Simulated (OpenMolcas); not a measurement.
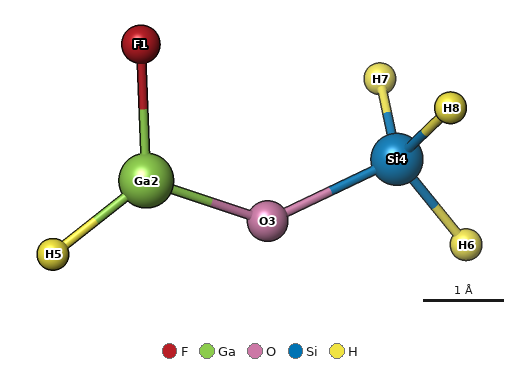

Fig. 1: The structure as given in the input (ball-and-stick view, seen at a tilt; atoms are numbered from 1 in the order of the input). Sticks mark near contacts. Bond lengths as drawn: F–Ga 1.75 Å, Ga–H 1.54 Å, Ga–O 1.76 Å, H–Si 1.49 Å and O–Si 1.88 Å.

# Single-point calculation of GaSiH₄OF (part 1 of 2)

The run: single-point calculation of GaSiH₄OF, SMILES [F][GaH][O][SiH3]. Method and program: HF/6-31G*, UHF (OpenMolcas 26.06).

A bond length was changed on purpose from its optimised value.

### Input file
```
* FGaH4OSi Hartree-Fock
>>> EXPORT MOLCAS_PRINT=2

&GATEWAY
  BASLIB=$CurrDir
  COORD
  8
  angstrom
  F        1.048378       1.617611       1.794457
  Ga       1.515178       1.365811       0.125757
  O        0.513478       0.170411      -0.695743
  Si      -0.952800      -0.945800      -0.299100
  H        2.684378       2.129811      -0.514843
  H       -1.287500      -1.717200      -1.523200
  H       -0.618600      -1.894300       0.796900
  H       -2.137300      -0.143800       0.108800
  BASIS=6-31Gs
  GROUP=NoSym

&SEWARD

&SCF
  UHF
  SCRAMBLE=0.25
  PRORBITALS=1 1
```

Machine: 1 thread of Intel Xeon @ 2.50GHz (Skylake/Cascade Lake), 176 GiB of memory available, shared host.

Run as:
```bash
export MOLCAS_MEM=1860
pymolcas step1.inp > step1.log
```

### The program's output
```
--- Start Module: gateway ---

                                              &GATEWAY

                       available to each process: 1.9 GB of memory, 1 thread

 Basis Set     1 Label: F.6-31GS
 Basis set is read from library:.
 basistype.tbl is not found

 Basis Set     2 Label: GA.6-31GS
 Basis set is read from library:.
 basistype.tbl is not found

 Basis Set     3 Label: O.6-31GS
 Basis set is read from library:.
 basistype.tbl is not found

 Basis Set     4 Label: SI.6-31GS
 Basis set is read from library:.
 basistype.tbl is not found

 Basis Set     5 Label: H.6-31GS
 Basis set is read from library:.
 basistype.tbl is not found

++    Symmetry information:
      ---------------------

                    Character Table for C1

                             E
                    a        1  x, y, xy, Rz, z, xz, Ry, yz, Rx, I
--

++    Basis set information:
      ----------------------

      Basis set label: F.6-31GS.........

      Electronic valence basis set:
      ------------------
      Associated Effective Charge   9.000000 au
      Associated Actual Charge      9.000000 au
      Nuclear Model: Point charge

      Shell  nPrim  nBasis  Cartesian Spherical Contaminant
         s      10       3        X
         p       4       2        X
         d       1       1                 X

      Basis set label: GA.6-31GS.........

      Electronic valence basis set:
      ------------------
      Associated Effective Charge  31.000000 au
      Associated Actual Charge     31.000000 au
      Nuclear Model: Point charge

      Shell  nPrim  nBasis  Cartesian Spherical Contaminant
         s      22       5        X
         p      16       4        X
         d       5       3                 X

      Basis set label: O.6-31GS.........

      Electronic valence basis set:
      ------------------
      Associated Effective Charge   8.000000 au
      Associated Actual Charge      8.000000 au
      Nuclear Model: Point charge

      Shell  nPrim  nBasis  Cartesian Spherical Contaminant
         s      10       3        X
         p       4       2        X
         d       1       1                 X

      Basis set label: SI.6-31GS.........

      Electronic valence basis set:
      ------------------
      Associated Effective Charge  14.000000 au
      Associated Actual Charge     14.000000 au
      Nuclear Model: Point charge

      Shell  nPrim  nBasis  Cartesian Spherical Contaminant
         s      16       4        X
         p      10       3        X
         d       1       1                 X

      Basis set label: H.6-31GS.........

      Electronic valence basis set:
      ------------------
      Associated Effective Charge   1.000000 au
      Associated Actual Charge      1.000000 au
      Nuclear Model: Point charge

      Shell  nPrim  nBasis  Cartesian Spherical Contaminant
         s       4       2        X
--

++    Molecular structure info:
      -------------------------

                    ************************************************
                    **** Cartesian Coordinates / bohr, angstrom ****
                    ************************************************

     Center  Label                x              y              z                     x              y              z
        1      F1               1.981147       3.056842       3.391032              1.048378       1.617611       1.794457
        2      GA2              2.863271       2.581009       0.237646              1.515178       1.365811       0.125757
        3      O3               0.970333       0.322030      -1.314764              0.513478       0.170411      -0.695743
        4      SI4             -1.800531      -1.787303      -0.565217             -0.952800      -0.945800      -0.299100
        5      H5               5.072739       4.024759      -0.972912              2.684378       2.129811      -0.514843
        6      H6              -2.433022      -3.245038      -2.878431             -1.287500      -1.717200      -1.523200
        7      H7              -1.168985      -3.579708       1.505923             -0.618600      -1.894300       0.796900
        8      H8              -4.038912      -0.271743       0.205602             -2.137300      -0.143800       0.108800

                    ***************************************
                    *    InterNuclear Distances / bohr    *
                    ***************************************

               1 F1            2 GA2           3 O3            4 SI4           5 H5            6 H6
    1 F1       0.000000
    2 GA2      3.308837        0.000000
    3 O3       5.535834        3.331093        0.000000
    4 SI4      7.308812        6.440325        3.562133        0.000000
    5 H5       5.434963        2.903725        5.536859        9.010446        0.000000
    6 H6       9.924956        8.467791        5.172219        2.806420       10.621554        0.000000
    7 H7       7.584244        7.471415        5.268445        2.810905       10.145525        4.575189
    8 H8       7.580735        7.468557        5.268454        2.810949       10.142535        4.575000

               7 H7            8 H8
    7 H7       0.000000
    8 H8       4.568364        0.000000

                    *******************************************
                    *    InterNuclear Distances / angstrom    *
                    *******************************************

               1 F1            2 GA2           3 O3            4 SI4           5 H5            6 H6
    1 F1       0.000000
    2 GA2      1.750961        0.000000
    3 O3       2.929437        1.762738        0.000000
    4 SI4      3.867657        3.408073        1.885000        0.000000
    5 H5       2.876058        1.536585        2.929980        4.768122        0.000000
    6 H6       5.252060        4.480962        2.737021        1.485094        5.620684        0.000000
    7 H7       4.013409        3.953703        2.787941        1.487467        5.368780        2.421086
    8 H8       4.011552        3.952190        2.787946        1.487490        5.367198        2.420986

               7 H7            8 H8
    7 H7       0.000000
    8 H8       2.417474        0.000000

                    **************************************
                    *    Valence Bond Angles / degree    *
                    **************************************
                          Atom centers                 Phi
                      6 H6       4 SI4      7 H7       109.07
                      6 H6       4 SI4      8 H8       109.06
                      7 H7       4 SI4      8 H8       108.70
--

            Nuclear Potential Energy            338.89779398 au

--- Stop Module: gateway /rc=_RC_ALL_IS_WELL_ ---

--- Start Module: seward ---

                                              &SEWARD

                       available to each process: 1.9 GB of memory, 1 thread

               SEWARD will generate:
                  Multipole Moment integrals up to order  2
                  Kinetic Energy integrals
                  Nuclear Attraction integrals (point charge)
                  One-Electron Hamiltonian integrals
                  Velocity integrals
                  Orbital angular momentum around (  1.4534   1.3833   0.3076 )
                  Velocity quadrupole around (  1.4534   1.3833   0.3076 )
                  Two-Electron Repulsion integrals

                   Integrals are discarded if absolute value <: 1.00E-14
                   Integral cutoff threshold is set to       <: 1.00E-16

            Nuclear Potential Energy            338.89779398 au

      Basis set specifications :
      Symmetry species         a
      Basis functions           86

--- Stop Module: seward /rc=_RC_ALL_IS_WELL_ ---
--- Module seward spent 4 seconds ---

--- Start Module: scf ---

                                                &SCF

                       available to each process: 1.9 GB of memory, 1 thread

++    Input section:
      --------------

      Header of the integral files:

      Cartesian coordinates in angstrom:
      -----------------------------------------------------
      No.  Label        X            Y            Z
      -----------------------------------------------------
       1   F1         1.04837800   1.61761100   1.79445700
       2   GA2        1.51517800   1.36581100   0.12575700
       3   O3         0.51347800   0.17041100  -0.69574300
       4   SI4       -0.95280000  -0.94580000  -0.29910000
       5   H5         2.68437800   2.12981100  -0.51484300
       6   H6        -1.28750000  -1.71720000  -1.52320000
       7   H7        -0.61860000  -1.89430000   0.79690000
       8   H8        -2.13730000  -0.14380000   0.10880000
      -----------------------------------------------------
      Nuclear repulsion energy =  338.89779398
--

++    Orbital specifications:
      -----------------------

      Symmetry species               1
                                     a
      Frozen orbitals                0
      Occupied orbitals alpha       33
      Occupied orbitals beta        33
      Secondary orbitals alpha      53
      Secondary orbitals beta       53
      Deleted orbitals               0
      Total number of orbitals      86
      Number of basis functions     86
--

      Molecular charge                           0.000

++    Optimization specifications:
      ----------------------------

      SCF Algorithm: Conventional USCF
      D(i)-D(i-1) density differences are used
      Number of density matrices in core                 5
      Maximum number of NDDO SCF iterations            400
      Maximum number of HF SCF iterations              400
      Threshold for SCF energy change             1.00E-09
      Threshold for density matrix                1.00E-04
      Threshold for Fock matrix                   1.50E-04
      Threshold for linear dependence             1.00E-09
      Threshold at which DIIS is turned on        1.50E-01
      Maximum depth in the DIIS procedure                5
      Maximum depth in the BFGS Hessian update          30
      Threshold at which QNR/C2DIIS is turned on  7.50E-02
      Threshold for Norm(delta) (QNR/C2DIIS)      1.00E-03
      All orbitals punched on: UHFORB
--

      Input vectors read from INPORB
      Orbital file label: *Guess orbitals
      Start orbitals are scrambled in order to introduce symmetry breaking

++ Convergence information
                               UHF SCF        iterations: Energy and convergence statistics

Iter     Tot. SCF        One-elec.       Two-elec.     Energy      Max Dij or  Max Fij      DNorm      TNorm      AccCon     Time
         Energy          Energy          Energy        Change      Delta Norm                                                in Sec.

 The total and one-electron energies are shifted by a value of      2000. a.u.
```

Timing: the OpenMolcas run behind this (8 atoms in its input) took 12 s on one thread of Intel Xeon Platinum 8259CL (Skylake/Cascade Lake). The machine was shared with other jobs.
